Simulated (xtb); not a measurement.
**A workflow on C2H7BClN (SMILES CB(Cl)CN)**

Aim: a geometry optimisation (GFN2-xTB), then the harmonic vibrations, then vibrational wavenumbers of C2H7BClN. 

The calculation is run with xtb 6.7.1 later snapshot.

1 further run of the same task is left out (it didn't finish).

## 1. The structure to begin with

C2H7BClN has 12 atoms, charge 0, and is taken as a singlet. SMILES: `CB(Cl)CN`. The shape comes from a force field and isn't a relaxed structure. This is one conformer, not always the lowest. The run starts from this shape.

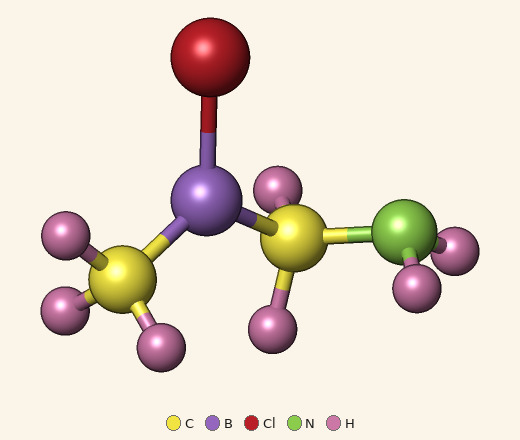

Viewed from a chosen angle; carbon yellow, boron purple, chlorine red, nitrogen green, hydrogen pink.

## 2. A geometry optimisation at GFN2-xTB (run 1)

Input file .CHRG:

```
0
```

Input file .UHF:

```
0
```

Input file coord:

```
$coord
     -2.635034108178      0.679167569191      1.995928732830  c
      0.135115417911      0.963004433109      1.108513344705  b
      2.482155264696      2.187357989254      3.301918457559  cl
      1.093962453546      0.169508433379     -1.678832689118  c
      2.782054800674     -1.926953729281     -1.590393506485  n
     -2.928319602720      1.449608910200      3.952551162267  h
     -3.868647322334      1.959834963849      0.734725517254  h
     -3.283210168925     -1.199220198688      1.826987217288  h
      1.831522559987      1.838892491873     -2.542437528072  h
     -0.732646818517     -0.441251050100     -2.726685825223  h
      3.404719558738     -2.245183608668     -3.355019761661  h
      1.864025849331     -3.538890113587     -0.962815460497  h
$end
```

Launch:

```console
xtb coord --opt vtight --gfn 2 > xtb.out
```

The program printed:

```text
* xtb version 6.7.1
   ID    Z sym.   atoms
    1    6 c      1, 4
    2    5 b      2
    3   17 cl     3
    4    7 n      5
    5    1 h      6-12

           -------------------------------------------------
          |                Calculation Setup                |
           -------------------------------------------------

          program call               : xtb coord --opt vtight --gfn 2
          coordinate file            : coord
          omp threads                :                     1

           -------------------------------------------------
          |                 G F N 2 - x T B                 |
           -------------------------------------------------

      * Hamiltonian:
        H0-scaling (s, p, d)           1.850000    2.230000    2.230000
        zeta-weighting                 0.500000
      * Dispersion:
        s8                             2.700000
        a1                             0.520000
        a2                             5.000000
        s9                             5.000000
      * Repulsion:
        kExp                           1.500000    1.000000
        rExp                           1.000000
      * Coulomb:
        alpha                          2.000000
        third order                    shell-resolved
        anisotropic                    true
        a3                             3.000000
        a5                             4.000000
        cn-shift                       1.200000
        cn-exp                         4.000000
        max-rad                        5.000000

          ...................................................
          :                      SETUP                      :
          :.................................................:
          :  # basis functions                  33          :
          :  # atomic orbitals                  32          :
          :  # shells                           18          :
          :  # electrons                        30          :
          :  max. iterations                   250          :
          :  Hamiltonian                  GFN2-xTB          :
          :  restarted?                      false          :
          :  GBSA solvation                  false          :
          :  PC potential                    false          :
          :  electronic temp.          300.0000000     K    :
          :  accuracy                    1.0000000          :
          :  -> integral cutoff          0.2500000E+02      :
          :  -> integral neglect         0.1000000E-07      :
          :  -> SCF convergence          0.1000000E-05 Eh   :
          :  -> wf. convergence          0.1000000E-03 e    :
          :  Broyden damping             0.4000000          :
          :  net charge                          0          :
          :  unpaired electrons                  0          :
          ...................................................

 iter      E             dE          RMSdq      gap      omega  full diag
   1    -16.4433355 -0.164433E+02  0.613E+00    4.70       0.0  T
   2    -16.5885133 -0.145178E+00  0.486E+00    1.20       1.0  T
   3    -16.6704604 -0.819471E-01  0.267E+00    3.28       1.0  T
[... 10 lines of this table left out ...]
  14    -16.6931504 -0.718725E-09  0.124E-04    2.91     233.1  T

   *** convergence criteria satisfied after 14 iterations ***

         #    Occupation            Energy/Eh            Energy/eV
      -------------------------------------------------------------
         1        2.0000           -1.0301573             -28.0320
       ...           ...                  ...                  ...
         9        2.0000           -0.4823778             -13.1262
        10        2.0000           -0.4742587             -12.9052
        11        2.0000           -0.4439487             -12.0805
[... 8 lines of this table left out ...]
        20                          0.0426055               1.1594
       ...                                ...                  ...
        32                          0.3360079               9.1432
      -------------------------------------------------------------
                  HL-Gap            0.1068759 Eh            2.9082 eV
             Fermi-level           -0.3089605 Eh           -8.4072 eV

 SCC (total)                   0 d,  0 h,  0 min,  0.005 sec
 SCC setup                      ...        0 min,  0.000 sec (  1.205%)
 Dispersion                     ...        0 min,  0.000 sec (  0.698%)
 classical contributions        ...        0 min,  0.000 sec (  0.145%)
 integral evaluation            ...        0 min,  0.001 sec ( 12.848%)
 iterations                     ...        0 min,  0.003 sec ( 58.841%)
 molecular gradient             ...        0 min,  0.001 sec ( 25.008%)
 printout                       ...        0 min,  0.000 sec (  1.072%)

[... 36 lines left out ...]
          :   energy convergence         0.1000000E-06 Eh   :
[... 27 lines left out ...]
 * total energy  :   -16.5422237 Eh     change       -0.3226575E-10 Eh
[... 33 lines left out ...]
 * total energy  :   -16.5572412 Eh     change       -0.3140863E-02 Eh
[... 33 lines left out ...]
 * total energy  :   -16.5578281 Eh     change       -0.1523243E-03 Eh
[... 35 lines left out ...]
 * total energy  :   -16.5579607 Eh     change       -0.8211132E-04 Eh
[... 33 lines left out ...]
 * total energy  :   -16.5582629 Eh     change       -0.1820434E-03 Eh
[... 33 lines left out ...]
 * total energy  :   -16.5586882 Eh     change       -0.1998864E-03 Eh
[... 33 lines left out ...]
 * total energy  :   -16.5590881 Eh     change       -0.2087691E-03 Eh
[... 33 lines left out ...]
 * total energy  :   -16.5596486 Eh     change       -0.2419165E-03 Eh
[... 33 lines left out ...]
 * total energy  :   -16.5601323 Eh     change       -0.1933555E-03 Eh
[... 33 lines left out ...]
 * total energy  :   -16.5605087 Eh     change       -0.1958805E-03 Eh
[... 44 lines left out ...]
 * total energy  :   -16.5606796 Eh     change       -0.8372546E-04 Eh
[... 35 lines left out ...]
 * total energy  :   -16.5607598 Eh     change       -0.3868013E-04 Eh
[... 33 lines left out ...]
 * total energy  :   -16.5608420 Eh     change       -0.3524715E-04 Eh
[... 33 lines left out ...]
 * total energy  :   -16.5609062 Eh     change       -0.2522355E-04 Eh
[... 33 lines left out ...]
 * total energy  :   -16.5609485 Eh     change       -0.2126106E-04 Eh
[... 33 lines left out ...]
 * total energy  :   -16.5609840 Eh     change       -0.1737918E-04 Eh
[... 37 lines left out ...]
 * total energy  :   -16.5610213 Eh     change       -0.1859642E-04 Eh
[... 33 lines left out ...]
 * total energy  :   -16.5610225 Eh     change       -0.2171023E-03 Eh
[... 36 lines left out ...]
 * total energy  :   -16.5610381 Eh     change       -0.4737827E-05 Eh
[... 34 lines left out ...]
 * total energy  :   -16.5610643 Eh     change       -0.1937353E-04 Eh
[... 33 lines left out ...]
 * total energy  :   -16.5610825 Eh     change       -0.6095772E-05 Eh
[... 47 lines left out ...]
 * total energy  :   -16.5610970 Eh     change       -0.7017305E-05 Eh
[... 33 lines left out ...]
 * total energy  :   -16.5611034 Eh     change       -0.2161808E-05 Eh
[... 37 lines left out ...]
 * total energy  :   -16.5611111 Eh     change       -0.4091822E-05 Eh
[... 36 lines left out ...]
 * total energy  :   -16.5611176 Eh     change       -0.2842598E-05 Eh
[... 34 lines left out ...]
 * total energy  :   -16.5611244 Eh     change       -0.4226668E-05 Eh
[... 34 lines left out ...]
 * total energy  :   -16.5611295 Eh     change       -0.1952114E-05 Eh
[... 31 lines left out ...]
 * total energy  :   -16.5611307 Eh     change       -0.4248552E-06 Eh
[... 31 lines left out ...]
 * total energy  :   -16.5611321 Eh     change       -0.8259973E-06 Eh
[... 31 lines left out ...]
 * total energy  :   -16.5611331 Eh     change       -0.2117011E-06 Eh
[... 20 lines left out ...]
   *** GEOMETRY OPTIMIZATION CONVERGED AFTER 60 ITERATIONS ***
[... 18 lines left out ...]
 final structure:
[... 56 lines left out ...]
          :  -> SCF convergence          0.1000000E-05 Eh   :
[... 11 lines left out ...]
   *** convergence criteria satisfied after 3 iterations ***
[... 16 lines left out ...]
 SCC (total)                   0 d,  0 h,  0 min,  0.002 sec
 SCC setup                      ...        0 min,  0.000 sec (  1.364%)
 Dispersion                     ...        0 min,  0.000 sec (  0.860%)
 classical contributions        ...        0 min,  0.000 sec (  0.257%)
 integral evaluation            ...        0 min,  0.001 sec ( 23.865%)
 iterations                     ...        0 min,  0.001 sec ( 22.476%)
 molecular gradient             ...        0 min,  0.001 sec ( 48.732%)
 printout                       ...        0 min,  0.000 sec (  2.119%)

         :::::::::::::::::::::::::::::::::::::::::::::::::::::
         ::                     SUMMARY                     ::
         :::::::::::::::::::::::::::::::::::::::::::::::::::::
         :: total energy             -16.561133161734 Eh    ::
         :: gradient norm              0.000045046129 Eh/a0 ::
         :: HOMO-LUMO gap              3.294632556966 eV    ::
         ::.................................................::
         :: SCC energy               -16.720937462859 Eh    ::
         :: -> isotropic ES            0.040303333164 Eh    ::
         :: -> anisotropic ES          0.003962353895 Eh    ::
         :: -> anisotropic XC          0.007924571723 Eh    ::
         :: -> dispersion             -0.006295198284 Eh    ::
         :: repulsion energy           0.159804301125 Eh    ::
         :: add. restraining           0.000000000000 Eh    ::
         :: total charge              -0.000000000000 e     ::
         :::::::::::::::::::::::::::::::::::::::::::::::::::::

           -------------------------------------------------
          |                Property Printout                |
           -------------------------------------------------

    * Orbital Energies and Occupations

         #    Occupation            Energy/Eh            Energy/eV
      -------------------------------------------------------------
         1        2.0000           -1.0394127             -28.2839
       ...           ...                  ...                  ...
         3        2.0000           -0.5927155             -16.1286
         4        2.0000           -0.5712358             -15.5441
         5        2.0000           -0.5259088             -14.3107
[... 20 lines of this table left out ...]
        26                          0.1840760               5.0090
       ...                                ...                  ...
        32                          0.4167272              11.3397
      -------------------------------------------------------------
                  HL-Gap            0.1210755 Eh            3.2946 eV
             Fermi-level           -0.3011711 Eh           -8.1953 eV

     #   Z          covCN         q      C6AA      α(0)
     1   6          3.681    -0.203    24.752     7.125
     2   5          2.620     0.328    17.004     6.976
     3  17          0.838    -0.229   106.336    15.775
[... 8 lines of this table left out ...]
    12   1          0.860     0.140     1.468     1.898

 Mol. C6AA /au·bohr⁶  :       1562.567902
 Mol. C8AA /au·bohr⁸  :      41904.135353
 Mol. α(0) /au        :         60.422053

Wiberg/Mayer (AO) data.
largest (>0.10) Wiberg bond orders for each atom

 ---------------------------------------------------------------------------
     #   Z sym  total        # sym  WBO       # sym  WBO       # sym  WBO
 ---------------------------------------------------------------------------
     1   6      3.982 --     2      1.042     7      0.983     8      0.971
                             6      0.949
     2   5      3.327 --     3      1.135     1      1.042     4      1.020
     3  17      1.218 --     2      1.135
     4   6      3.970 --     5      1.026     2      1.020     9      0.955
                            10      0.933
     5   7      3.002 --     4      1.026    11      0.971    12      0.965
     6   1      0.996 --     1      0.949
     7   1      0.998 --     1      0.983
[... 4 lines of this table left out ...]
    12   1      0.980 --     5      0.965
 ---------------------------------------------------------------------------

Topologies differ in total number of bonds
Writing topology from bond orders to xtbtopo.mol

molecular dipole:
                 x           y           z       tot (Debye)
 q only:       -0.555       0.154      -0.463
   full:       -0.676      -0.107      -0.549       2.231
molecular quadrupole (traceless):
                xx          xy          yy          xz          yz          zz
 q only:       -0.163      -0.709       1.625      -2.244       2.242      -1.462
  q+dip:       -2.396      -1.963       2.505      -2.719       4.024      -0.109
   full:       -2.244      -1.689       2.880      -2.347       3.920      -0.636

           -------------------------------------------------
          |                Geometry Summary                 |
           -------------------------------------------------

      molecular mass/u    :       91.3477259
   center of mass at/Å    :        0.4392657      -0.2734191       0.6670691
  moments of inertia/u·Å² :        0.1116003E+03   0.1618903E+03   0.2655909E+03
rotational constants/cm⁻¹ :        0.1510537E+00   0.1041299E+00   0.6347218E-01

 * 11 selected distances

     #   Z          #   Z                                           value/Å
     1   6          2   5                                         1.5794807
     2   5          3  17                                         1.7068835 (max)
     2   5          4   6                                         1.5909267
     4   6          5   7                                         1.4598381
     1   6          6   1                                         1.0903804
     1   6          7   1                                         1.0868298
     1   6          8   1                                         1.0880327
     4   6          9   1                                         1.0959996
     4   6         10   1                                         1.1088265
     5   7         11   1                                         1.0137831 (min)
     5   7         12   1                                         1.0139756

 * 5 distinct bonds (by element types)

   Z      Z             #   av. dist./Å        max./Å        min./Å
   1 H    6 C           5     1.0940138     1.1088265     1.0868298
   5 B    6 C           2     1.5852037     1.5909267     1.5794807
   1 H    7 N           2     1.0138793     1.0139756     1.0137831
   6 C    7 N           1     1.4598381     1.4598381     1.4598381
   5 B   17 Cl          1     1.7068835     1.7068835     1.7068835

optimized geometry written to: xtbopt.coord

           -------------------------------------------------
          | TOTAL ENERGY              -16.561133161734 Eh   |
          | GRADIENT NORM               0.000045046129 Eh/α |
          | HOMO-LUMO GAP               3.294632556966 eV   |
           -------------------------------------------------

------------------------------------------------------------------------
------------------------------------------------------------------------
 total:
 * wall-time:     0 d,  0 h,  0 min,  0.191 sec
 *  cpu-time:     0 d,  0 h,  0 min,  0.191 sec
 * ratio c/w:     1.000 speedup
 SCF:
 * wall-time:     0 d,  0 h,  0 min,  0.005 sec
 *  cpu-time:     0 d,  0 h,  0 min,  0.005 sec
 * ratio c/w:     1.000 speedup
 ANC optimizer:
 * wall-time:     0 d,  0 h,  0 min,  0.181 sec
 *  cpu-time:     0 d,  0 h,  0 min,  0.181 sec
 * ratio c/w:     1.000 speedup
```

Standard error:

```text
normal termination of xtb
```

Run time: 0.2 s. Hardware: 1 thread of Arm Neoverse V2, shared host.

Steps, from the record of the run:

```
step  energy from the first frame kept (eV)
   0                                 0.0000
   3                                -0.4205
   6                                -0.4282
   9                                -0.4426
  12                                -0.4589
  15                                -0.4821
  18                                -0.4976
  21                                -0.5033
  24                                -0.5066
  27                                -0.5089
  30                                -0.5105
  33                                -0.5056
  36                                -0.5120
  39                                -0.5130
  42                                -0.5136
  45                                -0.5138
  48                                -0.5141
  51                                -0.5144
  54                                -0.5145
  57                                -0.5145
  59                                -0.5146
```

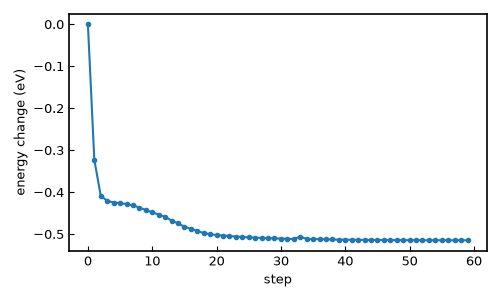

Energy along the run.

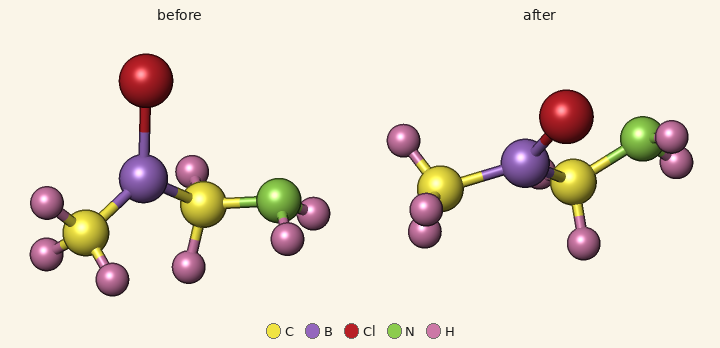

Before and after, at one scale.

After the run. Bond lengths: C1–B2 1.579 Å, B2–Cl3 1.707 Å, B2–C4 1.591 Å, C4–N5 1.460 Å, C1–H6 1.090 Å, C1–H7 1.087 Å, C1–H8 1.088 Å, C4–H9 1.096 Å, C4–H10 1.109 Å, N5–H11 1.014 Å, N5–H12 1.014 Å. Some angles: C1–B2–Cl3 119.4°, C1–B2–C4 121.0°, Cl3–B2–C4 119.7°, B2–C4–N5 115.6°, B2–C1–H6 109.5°, B2–C1–H7 113.1°, B2–C1–H8 112.7°, B2–C4–H9 110.4°, B2–C4–H10 106.1°, N5–C4–H9 107.0°.

[end of part 1 of 2]
